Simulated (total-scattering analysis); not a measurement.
# Neighbours and bond angles in liquid C

The sample is liquid C at 10500 K, 64 atoms in a periodic box. The method: ab initio molecular dynamics, DFT, PBE, plane waves, PAW, Nose-Hoover chain, no spin, fixed volume, run in the unnamed code. The density is 2.90 g/cm³, the mean pressure 65.5 GPa. All curves are averages over 1.2 ps. That is long enough for bond lengths and angles, too short for slow changes of the network. It starts from the last frame of a classical run.

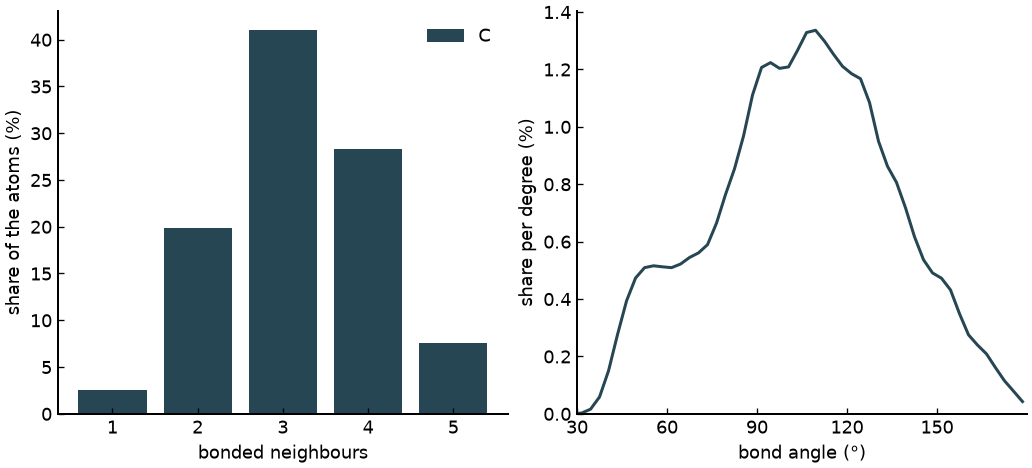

Two atoms count as bonded up to 1.90 Å for C–C, the first minimum of their pair function. 41 % of the C atoms have three neighbours (3.20 on average). The angle between two bonds at an atom is most often about 108°.

Values given without a source come from calculations.

Cost of the run (unnamed code, dynamics of 2318 steps, PBE, C, 64 atoms, k-mesh 1×1×1, cutoff 420 eV): 1.5 h of wall time on 4 threads of Arm Neoverse V1, shared host.
